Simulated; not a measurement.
# Geometry relaxation, with input and output: Mo$_{4}$HS$_{8}$ (part 1 of 3)

System: Mo$_{4}$HS$_{8}$ (slab, 13 atoms in the cell).
Method: DFT PBE+D3(BJ), scalar-relativistic, plane waves, PAW, PAW set soft_1, spin-polarised.

The input holds or restrains some coordinates. Forces given for the steps count only the free coordinates. Figures and captions count atoms from 1; the log counts them from 0 in places.

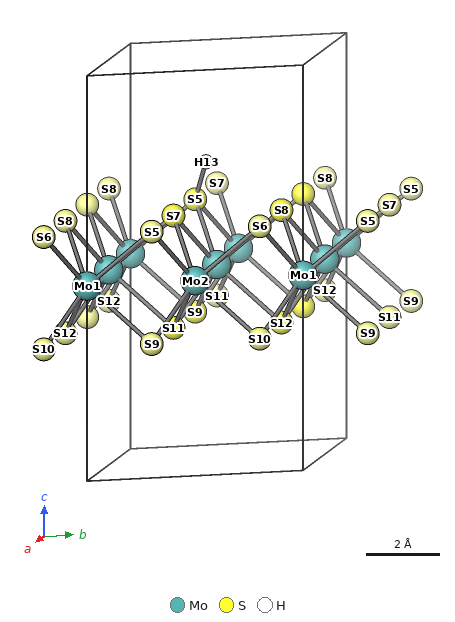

Fig. 1: The input geometry (ball-and-stick view of the cell of the calculation, with the vacuum cut short, seen slightly off an axis; neighbours outside the cell are drawn fainter; atoms are numbered from 1 in the order of the input). An atom can appear more than once, as a periodic image. Near neighbours in the periodic cell (some may lie outside the picture): Mo has 6 S at 2.40 Å; S has 1 H at 1.49 Å and 3 Mo at 2.40 Å; S has 3 Mo at 2.40 Å; H has 1 S at 1.49 Å.

### The input
```yaml
crystal:
  lattice:
    - [6.3080736041, -1.0e-10, 0.0]
    - [-3.154036802, 5.4629519901, 0.0]
    - [0.0, 0.0, 18.6349134848]
  atoms:
    - { symbol: Mo, position: [0.0, 0.0, 0.2987648291] }
    - { symbol: Mo, position: [0.0, 0.5, 0.2987648291] }
    - { symbol: Mo, position: [0.5, 0.0, 0.2987648291] }
    - { symbol: Mo, position: [0.5, 0.5, 0.2987648291] }
    - { symbol: S, position: [0.1666666667, 0.3333333333, 0.3828788092] }
    - { symbol: S, position: [0.1666666667, 0.8333333333, 0.3828788092] }
    - { symbol: S, position: [0.6666666667, 0.3333333333, 0.3828788092] }
    - { symbol: S, position: [0.6666666667, 0.8333333333, 0.3828788092] }
    - { symbol: S, position: [0.1666666667, 0.3333333333, 0.214650849] }
    - { symbol: S, position: [0.1666666667, 0.8333333333, 0.214650849] }
    - { symbol: S, position: [0.6666666667, 0.3333333333, 0.214650849] }
    - { symbol: S, position: [0.6666666667, 0.8333333333, 0.214650849] }
    - { symbol: H, position: [0.3333333333, 0.4166666667, 0.4458681721], spin: 1.0 }
basis:
  ecutwfc: 420
kpoints:
  mp_grid: { grid: [6, 6, 1] }
hamiltonian:
  xc: pbe
  pseudopotentials: { kind: paw, paw: { folder: soft_1 } }
  dispersion: d3bj
scf:
  occupations: { method: gaussian, width: 0.05 }
output:
  forces: true
  eigenvalues: true
  populations: true
magnetization:
  spin_polarized: true
relax:
  adjacent_minimum: "off"
  f_tol: 0.025
  max_steps: 16
  constraints:
    - { sites: [0, 1, 2, 3, 4, 5, 6, 7, 8, 9, 10, 11] }
    - { sites: [12], fix: xy }
efield:
  axis: 3
  dipole_correction: true
  ramp_width: 0.04
```

Run on 4 threads of Arm Neoverse V2, 24 GiB of memory available, shared host.

Launch command:
```bash
dft run input.yaml --threads 4 --pin off --max-ram 12288MiB --backend cpu --events-out ev --progress --plain --runs-dir out
```

### Log
```
Engine: dft, aarch64-unknown-linux-gnu
Pseudopotentials: kind: paw
Pseudopotential: Mo, paw, valence charge 14, recommended cutoff 420 eV (normal), [file]
Pseudopotential: S, paw, valence charge 6, recommended cutoff 420 eV (normal), [file]
Pseudopotential: H, paw, valence charge 1, recommended cutoff 420 eV (normal), [file]
Functional definition: PBE
  parameter kappa = 0.804
  parameter beta = 0.06672455060314922
  exchange = pbe_x(kappa = kappa, mu = beta*pi^2/3)
  correlation = pbe_c(beta = beta)
Crystal: 13 atoms, lattice volume = 642.172 Å³
Basis set: ecut = 420 eV, 12543 PW (Γ), exchange–correlation on 90×90×250 points (8 copies of the dense FFT grid, shifted against one another)
Bands: 66, of which v1, the nominal top of the filled ones, is band 53 counted from 1 (52 counted from 0)
Symmetry: 2 space group operations
k-points: 13 of 36 (time reversal used)
Non-local potential: Mo, projectors of the file, l = 0: 3, l = 1: 2, l = 2: 2, l = 3: 1
Non-local potential: S, projectors of the file, l = 0: 2, l = 1: 2, l = 2: 1
Non-local potential: H, projectors of the file, l = 0: 2, l = 1: 1
PAW form: soft (Blöchl's): semilocal exchange-correlation on the pseudo side does not see the compensation charge
PAW one-centre angular grid: Mo, 590 points (default); XC on 64 Gauss nodes
PAW one-centre angular grid: S, 110 points (default); XC on 64 Gauss nodes
PAW one-centre angular grid: H, 110 points (default); XC on 64 Gauss nodes
Initial density: superposition of atomic densities (neutral atoms: chi_scale 0, normalization atom)
Starting moments: Σ|m| = 1 μB on 1 of 13 sites
Initial wavefunctions: pseudopotential atomic-orbital guess
Functional: x = pbe(κ = 0.804, μ = 0.2195149727645171), c = pbe(β = 0.06672455060314922)
SCF iter   1: F=—  HF=-27074.382554 eV  |F-HF|=—  |Δ(HF+E_count)|=         —  Δρ=2.64e-2 (↑2.46e-2 ↓2.64e-2)  dr2=2.44e1  dr2_m=1.19e-1  M=0.947 μB ∫|m|=1.015 μB  β_m=0.30  ethr=3.10e-3  p=-0.000 e·Å  D=-1.25e-6 V/Å  ΔV_dip=0.00 eV  dr2_dipole=2.59e-2  V_vac-E_F(+/−)=4.73/4.73 eV  ⟨swp⟩=11.2  Hψ=9915  notcnv=0
efield: sawtooth ramp at fractional position 0.8103 (placed from the atoms, in the widest stretch of the axis that holds none; the zero of the levels goes with the place), width 0.0400; the density the first Hamiltonian is built on has a dipole p = -0.000 e·Å; the dipole correction subtracts the counter field D = -1.25e-6 V/Å, which shifts the + side's vacuum level by +0.00 eV against the − side's; the planar-averaged density in the ramp window peaks in size at 1.1e-6 e/Å³
preconditioner: auto → LDOS  [metal: Δε(μ)=0.054 eV  Ē_g=8.723 eV  σ=0.050 eV  W_gap=0.46  n_scr=70 (ndim 8)  ℏωp=12.5 eV  f_vac=0.624  D(μ)=1.13/eV (n_scr^D=2)]
spin=Collinear: LDOS preconditioning applied to the charge; magnetization (m = ρ↑ − ρ↓) channel mixes plain (no charge-response kernel on spin).
SCF iter   2: F=—  HF=-27069.558552 eV  |F-HF|=—  |Δ(HF+E_count)|=    4.82e0  Δρ=1.16e-2 (↑9.84e-3 ↓1.16e-2)  dr2=2.54e0  dr2_m=8.61e-2  M=0.843 μB ∫|m|=0.917 μB  β_m=0.30  ethr=3.10e-3  p=0.085 e·Å  D=2.38e-2 V/Å  ΔV_dip=-0.44 eV  dr2_dipole=3.43e-2  V_vac-E_F(+/−)=4.62/5.07 eV  ⟨swp⟩=3.0  Hψ=3631  notcnv=0  defer=175  κ⁻¹=1.0e0(r=1)
SCF iter   3: F=—  HF=-27069.177142 eV  |F-HF|=—  |Δ(HF+E_count)|=   3.81e-1  Δρ=7.33e-3 (↑5.97e-3 ↓7.33e-3)  dr2=5.41e-1  dr2_m=6.00e-2  M=0.718 μB ∫|m|=0.805 μB  β_m=0.30  ethr=2.41e-3  p=0.045 e·Å  D=1.27e-2 V/Å  ΔV_dip=-0.24 eV  dr2_dipole=7.28e-5  V_vac-E_F(+/−)=4.46/4.70 eV  ⟨swp⟩=2.8  Hψ=2595  notcnv=0  defer=171  κ⁻¹=6.9e-2(r=2)
SCF iter   4: F=—  HF=-27069.181326 eV  |F-HF|=—  |Δ(HF+E_count)|=   4.18e-3  Δρ=5.00e-3 (↑3.76e-3 ↓5.00e-3)  dr2=1.76e-1  dr2_m=4.05e-2  M=0.628 μB ∫|m|=0.716 μB  β_m=0.30  ethr=5.15e-4  p=0.050 e·Å  D=1.40e-2 V/Å  ΔV_dip=-0.26 eV  dr2_dipole=1.06e-4  V_vac-E_F(+/−)=4.36/4.62 eV  ⟨swp⟩=2.8  Hψ=2672  notcnv=0  defer=172  κ⁻¹=6.2e-3(r=3)
SCF iter   5: F=—  HF=-27069.207943 eV  |F-HF|=—  |Δ(HF+E_count)|=   2.66e-2  Δρ=3.13e-3 (↑1.94e-3 ↓3.13e-3)  dr2=4.75e-2  dr2_m=2.59e-2  M=0.603 μB ∫|m|=0.687 μB  β_m=0.30  ethr=1.68e-4  p=0.062 e·Å  D=1.75e-2 V/Å  ΔV_dip=-0.33 eV  dr2_dipole=2.26e-5  V_vac-E_F(+/−)=4.26/4.58 eV  ⟨swp⟩=2.3  Hψ=2625  notcnv=0  defer=172  κ⁻¹=2.1e-3(r=4)
SCF iter   6: F=—  HF=-27069.230742 eV  |F-HF|=—  |Δ(HF+E_count)|=   2.28e-2  Δρ=2.27e-3 (↑1.31e-3 ↓2.27e-3)  dr2=1.38e-2  dr2_m=1.75e-2  M=0.557 μB ∫|m|=0.642 μB  β_m=0.30  ethr=4.52e-5  p=0.075 e·Å  D=2.12e-2 V/Å  ΔV_dip=-0.40 eV  dr2_dipole=4.66e-4  V_vac-E_F(+/−)=4.20/4.60 eV  ⟨swp⟩=2.0  Hψ=2458  notcnv=0  defer=172  κ⁻¹=1.8e-4(r=5)
SCF iter   7: F=—  HF=-27069.246591 eV  |F-HF|=—  |Δ(HF+E_count)|=   1.58e-2  Δρ=1.84e-3 (↑1.18e-3 ↓1.84e-3)  dr2=5.51e-3  dr2_m=1.30e-2  M=0.492 μB ∫|m|=0.578 μB  β_m=0.30  ethr=1.32e-5  p=0.081 e·Å  D=2.27e-2 V/Å  ΔV_dip=-0.42 eV  dr2_dipole=9.19e-5  V_vac-E_F(+/−)=4.17/4.59 eV  ⟨swp⟩=2.5  Hψ=2585  notcnv=0  defer=172  κ⁻¹=1.8e-5(r=6)
SCF iter   8: F=—  HF=-27069.258449 eV  |F-HF|=—  |Δ(HF+E_count)|=   1.19e-2  Δρ=1.47e-3 (↑1.20e-3 ↓1.47e-3)  dr2=1.80e-3  dr2_m=1.03e-2  M=0.428 μB ∫|m|=0.516 μB  β_m=1.00  ethr=5.25e-6  p=0.087 e·Å  D=2.46e-2 V/Å  ΔV_dip=-0.46 eV  dr2_dipole=1.01e-4  V_vac-E_F(+/−)=4.13/4.59 eV  ⟨swp⟩=2.8  Hψ=2867  notcnv=0  defer=172
Mixer restart at iter 8: flushing history
spin-set hold released at iteration 8 (site moments contracting): the magnetisation degrees of freedom join the quasi-Newton model from the next iteration; the mixer history was flushed
SCF iter   9: F=—  HF=-27069.280811 eV  |F-HF|=—  |Δ(HF+E_count)|=   2.24e-2  Δρ=8.16e-4 (↑5.66e-4 ↓8.16e-4)  dr2=1.42e-3  dr2_m=2.65e-3  M=0.318 μB ∫|m|=0.394 μB  β_m=0.44  ethr=1.72e-6  p=0.087 e·Å  D=2.44e-2 V/Å  ΔV_dip=-0.45 eV  dr2_dipole=1.30e-5  V_vac-E_F(+/−)=4.12/4.58 eV  ⟨swp⟩=4.2  Hψ=3771  notcnv=0  defer=172
density mixer auto → msr1: a metal under ldos (density of states about μ 0.53 of a free-electron gas's, 70 screened modes)
SCF iter  10: F=—  HF=-27069.288476 eV  |F-HF|=—  |Δ(HF+E_count)|=   7.66e-3  Δρ=3.14e-4 (↑2.83e-4 ↓3.14e-4)  dr2=1.35e-3  dr2_m=3.69e-4  M=0.261 μB ∫|m|=0.317 μB  β_m=0.54  ethr=1.36e-6  p=0.088 e·Å  D=2.48e-2 V/Å  ΔV_dip=-0.46 eV  dr2_dipole=1.23e-4  V_vac-E_F(+/−)=4.14/4.61 eV  ⟨swp⟩=3.8  Hψ=3823  notcnv=0  defer=173
SCF iter  11: F=—  HF=-27069.289732 eV  |F-HF|=—  |Δ(HF+E_count)|=   1.26e-3  Δρ=2.39e-4 (↑2.16e-4 ↓2.39e-4)  dr2=1.44e-3  dr2_m=1.69e-4  M=0.243 μB ∫|m|=0.291 μB  β_m=0.57  ethr=1.29e-6  p=0.086 e·Å  D=2.41e-2 V/Å  ΔV_dip=-0.45 eV  dr2_dipole=2.39e-7  V_vac-E_F(+/−)=4.15/4.60 eV  ⟨swp⟩=2.5  Hψ=2711  notcnv=0  defer=169
SCF iter  12: F=—  HF=-27069.290115 eV  |F-HF|=—  |Δ(HF+E_count)|=   3.82e-4  Δρ=1.30e-4 (↑1.20e-4 ↓1.30e-4)  dr2=3.15e-4  dr2_m=5.66e-5  M=0.233 μB ∫|m|=0.273 μB  β_m=0.53  ethr=1.29e-6  p=0.086 e·Å  D=2.41e-2 V/Å  ΔV_dip=-0.45 eV  dr2_dipole=2.19e-6  V_vac-E_F(+/−)=4.15/4.60 eV  ⟨swp⟩=2.0  Hψ=2477  notcnv=0  defer=169
SCF iter  13: F=—  HF=-27069.290236 eV  |F-HF|=—  |Δ(HF+E_count)|=   1.21e-4  Δρ=8.57e-5 (↑6.40e-5 ↓8.57e-5)  dr2=8.15e-5  dr2_m=2.53e-5  M=0.217 μB ∫|m|=0.251 μB  β_m=0.58  ethr=3.00e-7  p=0.086 e·Å  D=2.42e-2 V/Å  ΔV_dip=-0.45 eV  dr2_dipole=1.58e-5  V_vac-E_F(+/−)=4.16/4.61 eV  ⟨swp⟩=3.0  Hψ=2932  notcnv=0  defer=169
SCF iter  14: F=—  HF=-27069.290314 eV  |F-HF|=—  |Δ(HF+E_count)|=   7.82e-5  Δρ=5.52e-5 (↑5.52e-5 ↓4.52e-5)  dr2=1.49e-5  dr2_m=1.27e-5  M=0.195 μB ∫|m|=0.224 μB  β_m=0.79  ethr=1.49e-8  p=0.085 e·Å  D=2.40e-2 V/Å  ΔV_dip=-0.45 eV  dr2_dipole=6.30e-7  V_vac-E_F(+/−)=4.16/4.61 eV  ⟨swp⟩=14.7  Hψ=11128  notcnv=0
SCF iter  15: F=—  HF=-27069.290356 eV  |F-HF|=—  |Δ(HF+E_count)|=   4.18e-5  Δρ=2.12e-5 (↑1.92e-5 ↓2.12e-5)  dr2=6.79e-6  dr2_m=1.43e-6  M=0.174 μB ∫|m|=0.197 μB  β_m=0.79  ethr=1.42e-8  p=0.085 e·Å  D=2.40e-2 V/Å  ΔV_dip=-0.45 eV  dr2_dipole=1.46e-7  V_vac-E_F(+/−)=4.16/4.61 eV  ⟨swp⟩=9.3  Hψ=8418  notcnv=0
SCF iter  16: F=—  HF=-27069.290357 eV  |F-HF|=—  |Δ(HF+E_count)|=   1.62e-6  Δρ=8.31e-6 (↑7.49e-6 ↓8.31e-6)  dr2=1.84e-6  dr2_m=8.46e-8  M=0.173 μB ∫|m|=0.196 μB  β_m=0.72  ethr=6.46e-9  p=0.085 e·Å  D=2.40e-2 V/Å  ΔV_dip=-0.45 eV  dr2_dipole=3.41e-8  V_vac-E_F(+/−)=4.16/4.61 eV  ⟨swp⟩=6.2  Hψ=6683  notcnv=0
SCF iter  17: F=—  HF=-27069.290358 eV  |F-HF|=—  |Δ(HF+E_count)|=   5.13e-7  Δρ=4.31e-6 (↑4.31e-6 ↓4.17e-6)  dr2=4.01e-7  dr2_m=5.53e-8  M=0.175 μB ∫|m|=0.197 μB  β_m=0.68  ethr=1.76e-9  p=0.085 e·Å  D=2.40e-2 V/Å  ΔV_dip=-0.45 eV  dr2_dipole=2.81e-9  V_vac-E_F(+/−)=4.16/4.61 eV  ⟨swp⟩=4.9  Hψ=5515  notcnv=0
SCF iter  18: F=—  HF=-27069.290358 eV  |F-HF|=—  |Δ(HF+E_count)|=   8.80e-8  Δρ=3.08e-6 (↑3.08e-6 ↓2.22e-6)  dr2=1.10e-7  dr2_m=2.61e-8  M=0.175 μB ∫|m|=0.197 μB  β_m=0.80  ethr=3.82e-10  p=0.085 e·Å  D=2.40e-2 V/Å  ΔV_dip=-0.45 eV  dr2_dipole=3.44e-9  V_vac-E_F(+/−)=4.16/4.61 eV  ⟨swp⟩=3.0  Hψ=3792  notcnv=0
SCF iter  19: F=-27069.290358 eV  HF=-27069.290358 eV  |F-HF|=1.84e-8  |Δ(HF+E_count)|=   9.14e-8  Δρ=2.15e-6 (↑2.15e-6 ↓1.39e-6)  dr2=5.89e-8  dr2_m=1.22e-8  M=0.175 μB ∫|m|=0.197 μB  ethr=1.05e-10  p=0.085 e·Å  D=2.40e-2 V/Å  ΔV_dip=-0.45 eV  dr2_dipole=2.55e-9  V_vac-E_F(+/−)=4.16/4.61 eV  ⟨swp⟩=2.1  Hψ=3197  notcnv=0
SCF 1 converged in 19 iterations: F = -27069.290358 eV  dr2 = 5.89e-8
  greatest PAW one-centre occupation: 0.999 electrons in one spin orbital (limit 2), on the Mo atom at site 2 (counted from 0), in its partial waves of l = 0
relax step   1: F+E_penalty+E_count = -27069.29035793 eV  Δ(F+E_penalty+E_count) = +0.000e0 eV  max|allowed force component| = 2.687e-1 eV/Å  Δτ_max = 0.0000 Å  (19 SCF iters, dr2 threshold 1.56e-5 eV, accepted)
Initial density: handed on by an earlier stage of this run
Starting moments: Σ|m| = 1 μB on 1 of 13 sites; this step starts from the density that it was given
Initial wavefunctions: those handed on with the density
iter 1 solved again at ethr=4.37e-7 eV; its pass at ethr=3.10e-3 eV (dr2=4.59e-4 eV) is discarded
```

Timing: the PBE+D3(BJ) relaxation behind this (13 atoms in its input) took 2.5 min (wall time) on 4 threads of Arm Neoverse V2. The machine was shared, and the program was a development build.
